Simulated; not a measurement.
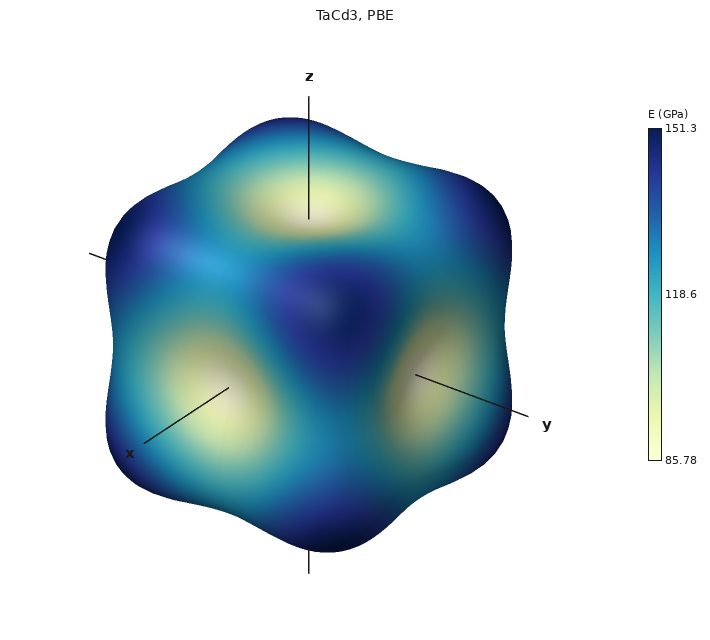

Figure. Young's modulus as a surface whose radius and colour give its value in each direction for TaCd₃, space group Pm-3m (No. 221) (cell built by us, not taken from a database).

Over all directions E runs from 86 to 151 GPa, a ratio of 1.76. E is 86 GPa along x, y and z alike, and 151 GPa along the body diagonal x + y + z. The Hill averages are K = 99 GPa and G = 47 GPa with the ions clamped, Poisson's ratio 0.29; K/G = 2.11, above Pugh's empirical 1.75, a sign of ductile behaviour in a metal.

How it was computed, with an electronic-structure code: elastic stress-strain coefficients at zero temperature from small strains of the given cell, Voigt order xx yy zz yz xz xy, Cartesian axes of the cell vectors; plane waves with PAW datasets, Γ-centred k mesh. Level: PBE, no spin polarisation.

- wave cutoff: 420 eV
- k mesh: 10×10×10
- occupations: Fermi–Dirac
- smearing width: 0.15 eV
- ions: clamped
- strain amplitude: 0.005

Starting cell:
```yaml
crystal:
  lattice:
    - [4.29894, 0.00000, 0.00000]
    - [0.00000, 4.29894, 0.00000]
    - [0.00000, 0.00000, 4.29894]
  atoms:
    - { symbol: Ta, position: [0.00000, 0.00000, 0.00000] }
    - { symbol: Cd, position: [0.00000, 0.50000, 0.50000] }
    - { symbol: Cd, position: [0.50000, 0.00000, 0.50000] }
    - { symbol: Cd, position: [0.50000, 0.50000, 0.00000] }
```

Keep in mind: metal sensitive to the k mesh.

Cost: the PBE elastic-constant run behind this (4 atoms in its input) needed 94 s of wall time on one thread (processor not recorded). The program was a development build.
